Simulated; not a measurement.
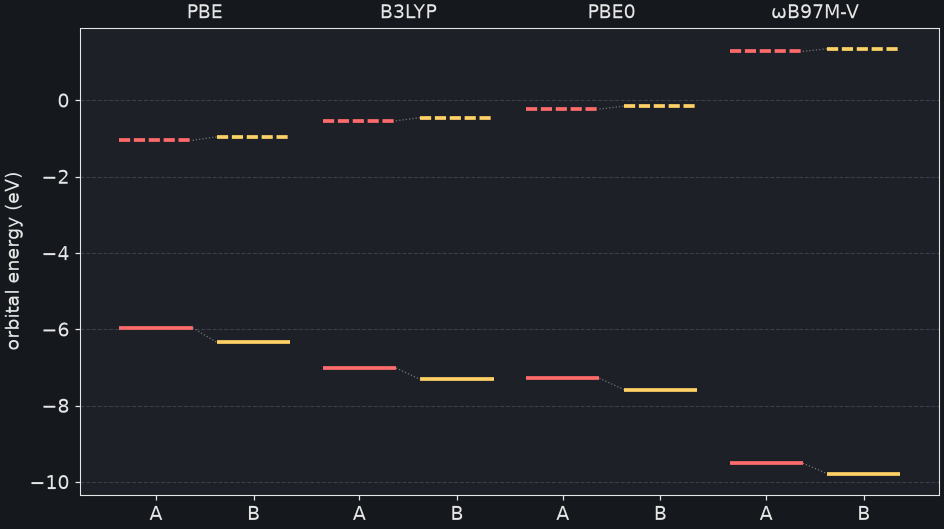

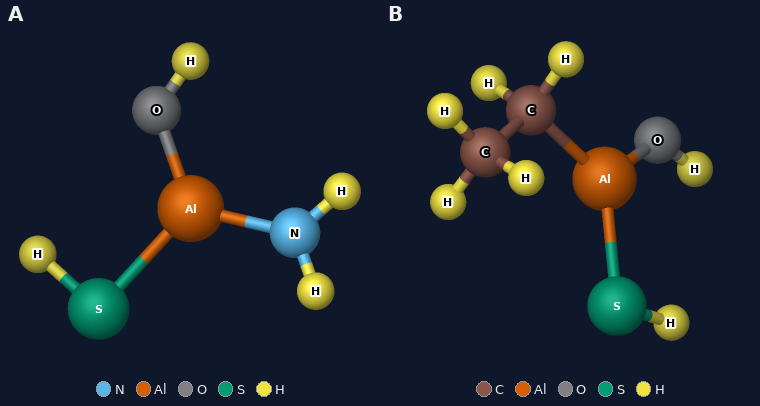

One change: A, AlNH₄SO (SMILES [NH2][Al]([OH])[SH]), becomes B, C₂H₇AlOS (SMILES C[CH2][Al]([OH])[SH]). NH₂ on Al is replaced by C₂H₅. HOMO (solid) and LUMO (dashed) computed in def2-TZVPP at PBE0-D4/def2-TZVP geometries, both minima by their frequencies, gas phase. Empty levels above zero depend strongly on the basis.

### What does the change do to HOMO and LUMO?

PBE: the HOMO falls by 0.38 eV, the LUMO rises by 0.09 eV, and the separation goes from 4.91 to 5.39 eV. B3LYP: the HOMO falls by 0.30 eV, the LUMO rises by 0.08 eV, and the separation goes from 6.48 to 6.86 eV. PBE0: the HOMO falls by 0.30 eV, the LUMO rises by 0.07 eV, and the separation goes from 7.05 to 7.43 eV. ωB97M-V: the HOMO falls by 0.27 eV, the LUMO rises by 0.07 eV, and the separation goes from 10.79 to 11.13 eV.

### Do the functionals agree on the effect?

They agree on the direction for both levels; the HOMO shift lies between −0.38 and −0.27 eV and the LUMO shift between 0.07 and 0.09 eV, while the separations themselves differ by up to 5.9 eV between functionals.

Known limits of this run: one conformer of each flexible molecule.
